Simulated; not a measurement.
# A breaking trace: 2-atom Pt bridge, between Pt (111) faces with pyramids

Wanted: the geometry, energy and conductance at each step of a pull.

Main program and level: unnamed code; DFT PBE, plane waves, PAW; relaxation of a junction, electrodes held but for their tips, in the first sound run; inputs show where later runs differ.

## 1. The structure

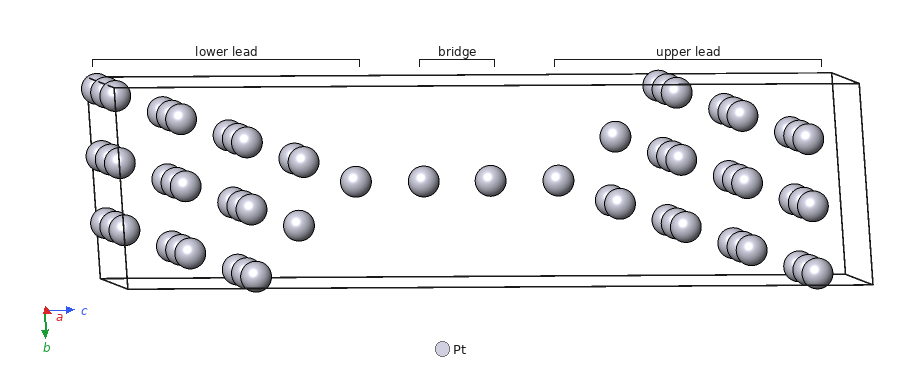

The starting structure, seen from the side, with the c axis across the page (platinum light grey).

The cell holds 64 atoms: 64 Pt. Cell: a = 8.422 Å, b = 8.422 Å, c = 27.887 Å, α = 90.0°, β = 90.0°, γ = 60.0°. Electrodes: Pt (111) 3x3 face with a four-atom pyramid; the apex atoms were set 7.579 Å apart. Regions: lower lead, 31 atoms (31 Pt); bridge, 2 atoms (2 Pt); upper lead, 31 atoms (31 Pt). The structure is stacked along c, and the current runs across the ab planes.

## 2. Relaxing the junction, displacement 0 Å

The bridge and the electrodes' tips relax, while 54 atoms stay at the lead's spacing, so that the ends still repeat as a lead.

File input.yaml:

```yaml
crystal:
  lattice:
    - [8.4216417639, 0.0, 0.0]
    - [4.210820882, 7.2933557091, 0.0]
    - [0.0, 0.0, 27.8873114261]
  atoms:
    - { symbol: Pt, position: [0.722222222, 0.722222222, 0.0] }
    - { symbol: Pt, position: [0.722222222, 0.055555556, 0.0] }
    - { symbol: Pt, position: [0.722222222, 0.388888889, 0.0] }
    - { symbol: Pt, position: [0.055555556, 0.722222222, 0.0] }
    - { symbol: Pt, position: [0.055555556, 0.055555556, 0.0] }
    - { symbol: Pt, position: [0.055555556, 0.388888889, 0.0] }
    - { symbol: Pt, position: [0.388888889, 0.722222222, 0.0] }
    - { symbol: Pt, position: [0.388888889, 0.055555556, 0.0] }
    - { symbol: Pt, position: [0.388888889, 0.388888889, 0.0] }
    - { symbol: Pt, position: [0.833333333, 0.833333333, 0.082190805] }
    - { symbol: Pt, position: [0.833333333, 0.166666667, 0.082190805] }
    - { symbol: Pt, position: [0.833333333, 0.5, 0.082190805] }
    - { symbol: Pt, position: [0.166666667, 0.833333333, 0.082190805] }
    - { symbol: Pt, position: [0.166666667, 0.166666667, 0.082190805] }
    - { symbol: Pt, position: [0.166666667, 0.5, 0.082190805] }
    - { symbol: Pt, position: [0.5, 0.833333333, 0.082190805] }
    - { symbol: Pt, position: [0.5, 0.166666667, 0.082190805] }
    - { symbol: Pt, position: [0.5, 0.5, 0.082190805] }
    - { symbol: Pt, position: [0.944444444, 0.944444444, 0.16438161] }
    - { symbol: Pt, position: [0.944444444, 0.277777778, 0.16438161] }
    - { symbol: Pt, position: [0.944444444, 0.611111111, 0.16438161] }
    - { symbol: Pt, position: [0.277777778, 0.944444444, 0.16438161] }
    - { symbol: Pt, position: [0.277777778, 0.277777778, 0.16438161] }
    - { symbol: Pt, position: [0.277777778, 0.611111111, 0.16438161] }
    - { symbol: Pt, position: [0.611111111, 0.944444444, 0.16438161] }
    - { symbol: Pt, position: [0.611111111, 0.277777778, 0.16438161] }
    - { symbol: Pt, position: [0.611111111, 0.611111111, 0.16438161] }
    - { symbol: Pt, position: [0.388888889, 0.388888889, 0.246572414] }
    - { symbol: Pt, position: [0.722222222, 0.388888889, 0.246572414] }
    - { symbol: Pt, position: [0.388888889, 0.722222222, 0.246572414] }
    - { symbol: Pt, position: [0.5, 0.5, 0.323009863] }
    - { symbol: Pt, position: [0.511874169, 0.5, 0.413606353] }
    - { symbol: Pt, position: [0.488125831, 0.5, 0.504202843] }
    - { symbol: Pt, position: [0.5, 0.5, 0.594799333] }
    - { symbol: Pt, position: [0.611111111, 0.611111111, 0.671236781] }
    - { symbol: Pt, position: [0.277777778, 0.611111111, 0.671236781] }
    - { symbol: Pt, position: [0.611111111, 0.277777778, 0.671236781] }
    - { symbol: Pt, position: [0.388888889, 0.388888889, 0.753427586] }
    - { symbol: Pt, position: [0.388888889, 0.722222222, 0.753427586] }
    - { symbol: Pt, position: [0.388888889, 0.055555556, 0.753427586] }
    - { symbol: Pt, position: [0.722222222, 0.388888889, 0.753427586] }
    - { symbol: Pt, position: [0.722222222, 0.722222222, 0.753427586] }
    - { symbol: Pt, position: [0.722222222, 0.055555556, 0.753427586] }
    - { symbol: Pt, position: [0.055555556, 0.388888889, 0.753427586] }
    - { symbol: Pt, position: [0.055555556, 0.722222222, 0.753427586] }
    - { symbol: Pt, position: [0.055555556, 0.055555556, 0.753427586] }
    - { symbol: Pt, position: [0.5, 0.5, 0.83561839] }
    - { symbol: Pt, position: [0.5, 0.833333333, 0.83561839] }
    - { symbol: Pt, position: [0.5, 0.166666667, 0.83561839] }
    - { symbol: Pt, position: [0.833333333, 0.5, 0.83561839] }
    - { symbol: Pt, position: [0.833333333, 0.833333333, 0.83561839] }
    - { symbol: Pt, position: [0.833333333, 0.166666667, 0.83561839] }
    - { symbol: Pt, position: [0.166666667, 0.5, 0.83561839] }
    - { symbol: Pt, position: [0.166666667, 0.833333333, 0.83561839] }
    - { symbol: Pt, position: [0.166666667, 0.166666667, 0.83561839] }
    - { symbol: Pt, position: [0.611111111, 0.611111111, 0.917809195] }
    - { symbol: Pt, position: [0.611111111, 0.944444444, 0.917809195] }
    - { symbol: Pt, position: [0.611111111, 0.277777778, 0.917809195] }
    - { symbol: Pt, position: [0.944444444, 0.611111111, 0.917809195] }
    - { symbol: Pt, position: [0.944444444, 0.944444444, 0.917809195] }
    - { symbol: Pt, position: [0.944444444, 0.277777778, 0.917809195] }
    - { symbol: Pt, position: [0.277777778, 0.611111111, 0.917809195] }
    - { symbol: Pt, position: [0.277777778, 0.944444444, 0.917809195] }
    - { symbol: Pt, position: [0.277777778, 0.277777778, 0.917809195] }
kpoints:
  mp_grid: { grid: [2, 2, 1] }
scf:
  occupations: { method: fermi_dirac, width: 0.1 }
hamiltonian:
  xc: pbe
relax:
  constraints:
    - { sites: [0, 1, 2, 3, 4, 5, 6, 7, 8, 9, 10, 11, 12, 13, 14, 15, 16, 17, 18, 19, 20, 21, 22, 23, 24, 25, 26, 37, 38, 39, 40, 41, 42, 43, 44, 45, 46, 47, 48, 49, 50, 51, 52, 53, 54, 55, 56, 57, 58, 59, 60, 61, 62, 63] }
  f_tol: 0.05
  max_steps: 45
```

Run with:

```bash
> dft run input.yaml --threads 16 --pin off --max-ram 61440MiB --backend cuda --events-out ev --progress --plain --runs-dir out --max-vram 78GiB
```

Numbers of over 12 decimals in the logs are rounded to 6 here.

What it wrote:

```text
Engine: dft, aarch64-unknown-linux-gnu
Pseudopotentials: kind: paw
Pseudopotential: Pt, paw, valence charge 18, recommended cutoff 420 eV (normal), Pt.paw
Functional definition: PBE
  parameter kappa = 0.804
  parameter beta = 0.066725
  exchange = pbe_x(kappa = kappa, mu = beta*pi^2/3)
  correlation = pbe_c(beta = beta)
[...]
Crystal: 64 atoms, lattice volume = 1712.895 Å³
Basis set: ecut = 420 eV, 33495 PW (Γ), exchange–correlation on 120×120×384 points (8 copies of the dense FFT grid, shifted against one another)
Bands: 692, of which v1, the nominal top of the filled ones, is band 576 counted from 1 (575 counted from 0)
Symmetry: 2 space group operations
Space group: P-1 (ITA 2), of the structure as read, at distance tolerance 1.2e-4 Å
k-points: 4
Non-local potential: Pt, projectors of the file, l = 0: 3, l = 1: 2, l = 2: 2, l = 3: 1
PAW form: soft (Blöchl's): semilocal exchange-correlation on the pseudo side does not see the compensation charge
PAW one-centre angular grid: Pt, 590 points (default); XC on 64 Gauss nodes
Initial density: superposition of atomic densities (neutral atoms: chi_scale 0, normalization atom), corrected by the library's trained network
Initial wavefunctions: pseudopotential atomic-orbital guess
[...]
Functional: x = pbe(κ = 0.804, μ = 0.219515), c = pbe(β = 0.066725)
SCF iter   1: F=—  HF=-801454.881215 eV  |F-HF|=—  |Δ(HF+E_count)|=         —  Δρ=2.41e-2  dr2=2.38e2  ethr=1.77e-3  ⟨swp⟩=6.2  Hψ=10248  notcnv=0  defer=132
preconditioner: auto → LDOS  [metal: Δε(μ)=0.003 eV  Ē_g=7.195 eV  σ=0.100 eV  W_gap=0.01  n_scr=496 (ndim 8)  ℏωp=22.7 eV  f_vac=0.354  D(μ)=93.80/eV (n_scr^D=908)  β→1.0]
SCF iter   2: F=—  HF=-801454.057660 eV  |F-HF|=—  |Δ(HF+E_count)|=   8.24e-1  Δρ=3.31e-2  dr2=1.82e2  ethr=1.77e-3  ⟨swp⟩=2.0  Hψ=3291  notcnv=0  defer=231
[...]
SCF iter  11: F=-801453.115725 eV  HF=-801453.115741 eV  |F-HF|=1.61e-5  |Δ(HF+E_count)|=   1.82e-5  Δρ=1.92e-5  dr2=1.83e-5  ethr=5.43e-9  ⟨swp⟩=3.0  Hψ=9841  notcnv=0
SCF 1 converged in 11 iterations: F = -801453.115725 eV  dr2 = 1.83e-5
  greatest PAW one-centre occupation: 1.000 electrons in one spin orbital (limit 2), on the Pt atom at site 63 (counted from 0), in its partial waves of l = 0
relax step   1: F+E_penalty+E_count = -801453.11572534 eV  Δ(F+E_penalty+E_count) = +0.000e0 eV  max|allowed force component| = 9.267e-1 eV/Å  Δτ_max = 0.0000 Å  (11 SCF iters, dr2 threshold 6.25e-5 eV, accepted)
[...]
SCF iter   1: F=—  HF=-801454.247605 eV  |F-HF|=—  |Δ(HF+E_count)|=         —  Δρ=2.66e-2  dr2=8.10e1  ethr=3.10e-3  ⟨swp⟩=5.0  Hψ=5601  notcnv=0  defer=238
preconditioner: auto → LDOS  [metal: Δε(μ)=0.004 eV  Ē_g=7.302 eV  σ=0.100 eV  W_gap=0.01  n_scr=496 (ndim 8)  ℏωp=22.7 eV  f_vac=0.361  D(μ)=107.32/eV (n_scr^D=1114)  β→1.0]
SCF iter   2: F=—  HF=-801453.239452 eV  |F-HF|=—  |Δ(HF+E_count)|=    1.01e0  Δρ=8.33e-3  dr2=1.41e0  ethr=3.10e-3  ⟨swp⟩=1.8  Hψ=3204  notcnv=0  defer=239
[...]
SCF iter   9: F=-801453.195182 eV  HF=-801453.195220 eV  |F-HF|=3.75e-5  |Δ(HF+E_count)|=   7.74e-6  Δρ=2.91e-5  dr2=4.17e-5  ethr=4.66e-9  ⟨swp⟩=3.0  Hψ=9819  notcnv=0
SCF 2 converged in 9 iterations: F = -801453.195182 eV  dr2 = 4.17e-5
  greatest PAW one-centre occupation: 1.000 electrons in one spin orbital (limit 2), on the Pt atom at site 37 (counted from 0), in its partial waves of l = 0
relax step   2: F+E_penalty+E_count = -801453.19518247 eV  Δ(F+E_penalty+E_count) = -7.946e-2 eV  max|allowed force component| = 1.493e0 eV/Å  Δτ_max = 0.1968 Å  (9 SCF iters, dr2 threshold 5.37e-5 eV, accepted)
[...]
iter 1 solved again at ethr=5.35e-4 eV; its pass at ethr=3.10e-3 eV (dr2=6.17e0 eV) is discarded
[...]
SCF iter   7: F=-801453.529731 eV  HF=-801453.529771 eV  |F-HF|=4.00e-5  |Δ(HF+E_count)|=   9.39e-6  Δρ=4.32e-5  dr2=5.83e-5  ethr=8.68e-9  ⟨swp⟩=3.0  Hψ=9189  notcnv=0
SCF 3 converged in 7 iterations: F = -801453.529731 eV  dr2 = 5.83e-5
relax step   3: F+E_penalty+E_count = -801453.52973116 eV  Δ(F+E_penalty+E_count) = -3.345e-1 eV  max|allowed force component| = 2.210e-1 eV/Å  Δτ_max = 0.0711 Å  (7 SCF iters, dr2 threshold 1.00e-4 eV, accepted)
[...]
relax step   4: F+E_penalty+E_count = -801453.53404262 eV  Δ(F+E_penalty+E_count) = -4.311e-3 eV  max|allowed force component| = 1.113e-1 eV/Å  Δτ_max = 0.1489 Å  (9 SCF iters, dr2 threshold 3.05e-6 eV, accepted)
[...]
relax step   5: F+E_penalty+E_count = -801453.51529609 eV  Δ(F+E_penalty+E_count) = +1.875e-2 eV  max|allowed force component| = 2.028e-1 eV/Å  Δτ_max = 0.1711 Å  (11 SCF iters, rejected (line search))
[...]
SCF 6 converged in 11 iterations: F = -801453.541667 eV  dr2 = 3.02e-8
relax step   6: F+E_penalty+E_count = -801453.54166666 eV  Δ(F+E_penalty+E_count) = -7.624e-3 eV  max|allowed force component| = 2.166e-2 eV/Å  Δτ_max = 0.0856 Å  (11 SCF iters, accepted)
SCF converged after 11 iterations
[...]
- { symbol: Pt, position: [0.055556, 0.055556, 1.7187500294529867e-10] }
    - { symbol: Pt, position: [0.055556, 0.388889, 1.7187500294529867e-10] }
    - { symbol: Pt, position: [0.388888889, 0.722222222, 1.7187500294529867e-10] }
    - { symbol: Pt, position: [0.388888889, 0.055556, 1.7187500294529867e-10] }
    - { symbol: Pt, position: [0.388888889, 0.388889, 1.7187500294529867e-10] }
    - { symbol: Pt, position: [0.833333333, 0.833333, 0.082191] }
    - { symbol: Pt, position: [0.833333333, 0.166667, 0.082191] }
    - { symbol: Pt, position: [0.833333, 0.500000, 0.082191] }
    - { symbol: Pt, position: [0.166667, 0.833333, 0.082191] }
    - { symbol: Pt, position: [0.166667, 0.166667, 0.082191] }
    - { symbol: Pt, position: [0.166667, 0.500000, 0.082191] }
    - { symbol: Pt, position: [0.5, 0.833333, 0.082191] }
    - { symbol: Pt, position: [0.5, 0.166667, 0.082191] }
    - { symbol: Pt, position: [0.5, 0.500000, 0.082191] }
    - { symbol: Pt, position: [0.944444444, 0.944444, 0.164382] }
    - { symbol: Pt, position: [0.944444444, 0.277778, 0.164382] }
    - { symbol: Pt, position: [0.944444, 0.611111111, 0.164382] }
    - { symbol: Pt, position: [0.277778, 0.944444, 0.164382] }
    - { symbol: Pt, position: [0.277778, 0.277778, 0.164382] }
    - { symbol: Pt, position: [0.277778, 0.611111111, 0.164382] }
    - { symbol: Pt, position: [0.611111, 0.944444, 0.164382] }
    - { symbol: Pt, position: [0.611111, 0.277778, 0.164382] }
    - { symbol: Pt, position: [0.611111, 0.611111111, 0.164382] }
    - { symbol: Pt, position: [0.393138, 0.392742, 0.243135] }
    - { symbol: Pt, position: [0.712524, 0.393261, 0.243201] }
    - { symbol: Pt, position: [0.393194, 0.712859, 0.243157] }
    - { symbol: Pt, position: [0.500433, 0.500391, 0.321660] }
    - { symbol: Pt, position: [0.526607, 0.495875, 0.413954] }
    - { symbol: Pt, position: [0.473393, 0.504125, 0.503856] }
    - { symbol: Pt, position: [0.499567, 0.499609, 0.596149] }
    - { symbol: Pt, position: [0.606862, 0.607258, 0.674674] }
    - { symbol: Pt, position: [0.287476, 0.606739, 0.674608] }
    - { symbol: Pt, position: [0.606806, 0.287141, 0.674652] }
    - { symbol: Pt, position: [0.388888889, 0.388889, 0.753428] }
    - { symbol: Pt, position: [0.388888889, 0.722222222, 0.753428] }
    - { symbol: Pt, position: [0.388888889, 0.055556, 0.753428] }
    - { symbol: Pt, position: [0.722222, 0.388889, 0.753428] }
    - { symbol: Pt, position: [0.722222, 0.722222222, 0.753428] }
    - { symbol: Pt, position: [0.722222222, 0.055556, 0.753428] }
    - { symbol: Pt, position: [0.055556, 0.388889, 0.753428] }
[...]
- { symbol: Pt, position: [0.166667, 0.500000, 0.835618] }
    - { symbol: Pt, position: [0.166667, 0.833333, 0.835618] }
    - { symbol: Pt, position: [0.166667, 0.166667, 0.835618] }
    - { symbol: Pt, position: [0.611111, 0.611111111, 0.917809] }
    - { symbol: Pt, position: [0.611111, 0.944444, 0.917809] }
    - { symbol: Pt, position: [0.611111, 0.277778, 0.917809] }
    - { symbol: Pt, position: [0.944444, 0.611111111, 0.917809] }
    - { symbol: Pt, position: [0.944444444, 0.944444, 0.917809] }
    - { symbol: Pt, position: [0.944444444, 0.277778, 0.917809] }
    - { symbol: Pt, position: [0.277778, 0.611111111, 0.917809] }
    - { symbol: Pt, position: [0.277778, 0.944444, 0.917809] }
    - { symbol: Pt, position: [0.277778, 0.277778, 0.917809] }
```

Run time: 8 s. Hardware: 1 × NVIDIA GB200 with 16 threads of Arm Neoverse V2, shared host; peak memory 1.6 GiB; 24 s of CPU time.

The steps of the relaxation:

```
step  energy less that of the first step (eV)  largest force component (eV/Å)
   1                                   0.0000                          0.9267
   2                                  -0.0795                          1.4935
   3                                  -0.4140                          0.2210
   4                                  -0.4183                          0.1113
   5                                  -0.3996                          0.2028
   6                                  -0.4259                          0.0217
```

Relaxation step 5 was tried and not accepted.

Forces are held to the 2 operations that the run works with; a distortion that breaks them can't arise in this run.

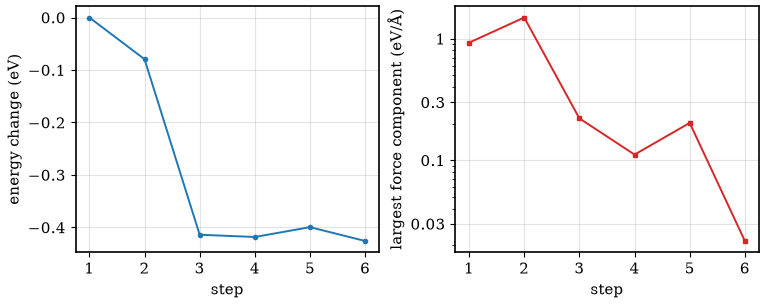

Energy and largest force along the relaxation.

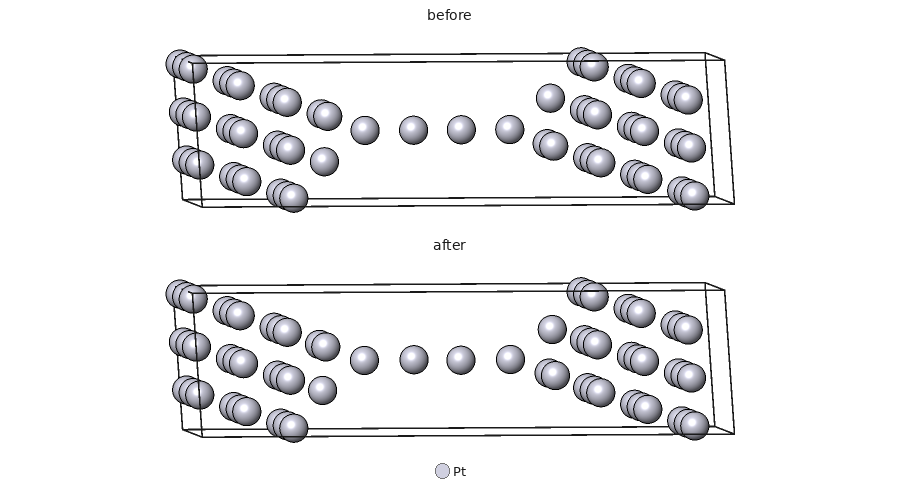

Before and after, at one scale.

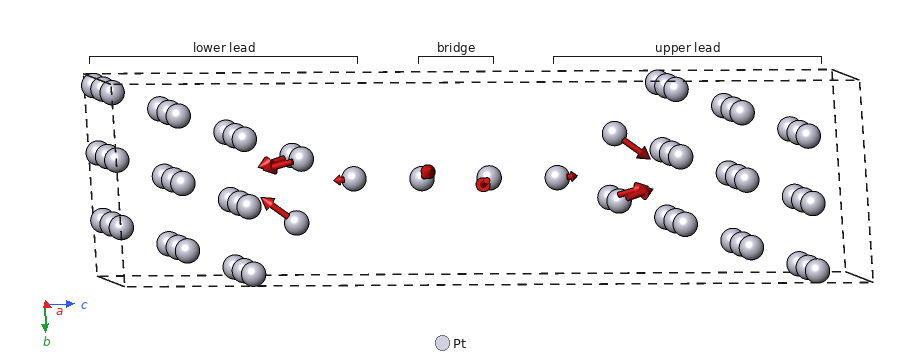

Displacements in the relaxation, exaggerated; the longest in the cell stands for 0.12 Å.

The atoms that moved most (Å):

| atom | dx | dy | dz | length |
| --- | --- | --- | --- | --- |
| Pt36 | 0.063 | -0.032 | 0.094 | 0.118 |
| Pt29 | -0.063 | 0.032 | -0.094 | 0.118 |
| Pt37 | 0.003 | 0.068 | 0.095 | 0.117 |
| Pt30 | -0.003 | -0.068 | -0.095 | 0.117 |
| Pt35 | -0.052 | -0.028 | 0.096 | 0.113 |
| Pt28 | 0.052 | 0.028 | -0.096 | 0.113 |
| Pt33 | -0.107 | 0.030 | -0.010 | 0.111 |
| Pt32 | 0.107 | -0.030 | 0.010 | 0.111 |

This step gave:

* energy at zero smearing: -801451.7410 eV

The largest force component on a free atom ends at 0.022 eV/Å, under the limit of 0.05. The apex atoms end 7.65 Å apart, and their nearest bridge atoms lie at 2.58 Å (Pt–Pt) and 2.58 Å (Pt–Pt).

[end of part 1 of 7]

[Logs are printed without paths, hosts, clocks, repeated set-up lines and the standing remarks that a program may print on its own settings, such as how far it seeks lower states.]

[Hosts, paths, dates, database ids (printed as entryN), source tags and the programs' standing remarks are cut or masked in the printed files.]
